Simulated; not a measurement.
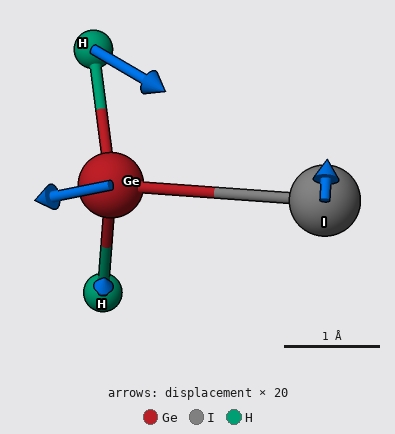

A relaxation of GeH2I (multiplicity 2) (coarse preliminary run). The starting structure is drawn; blue arrows show the displacements, 20 times their true length. The two geometries are superimposed by the best rigid fit.

The picture is a ball-and-stick view, seen from a free direction.

Level of theory: UKS PBE-D4/def2-SVP.

Input file:
```yaml
crystal:
  periodic: [false, false, false]
  atoms:
    - {symbol: Ge, position_ang: [-0.002100, -0.358100, -0.414500]}
    - {symbol: I, position_ang: [1.522000, -0.158700, 1.555000]}
    - {symbol: H, position_ang: [-1.525500, -0.570100, 0.065900]}
    - {symbol: H, position_ang: [0.061100, 1.026600, -1.226700]}
basis:
  gaussian: {orbitals: def2-SVP}
magnetization: {spin_polarized: true, initial_magnetization: 1}
hamiltonian: {xc: pbe, dispersion: d4}
relax: {f_tol: 0.03, max_steps: 250}
```

What happened in the run?

H3 moves most after the best rigid fit: 0.052 Å. By element the largest moves are H 0.052 Å, Ge 0.050 Å, I 0.024 Å. Near-neighbour distances that change, for instance: Ge1–H3 1.611 → 1.567 Å, Ge1–I2 2.498 → 2.542 Å. Bond angles that change, for instance: I2–Ge1–H3 110.6° → 106.8°, H3–Ge1–H4 107.5° → 110.0°. The optimiser took 4 steps.

Timing: the run behind this (4 atoms in its input) took 2.7 s of wall time on 4 threads (processor not recorded). The program was a development build.
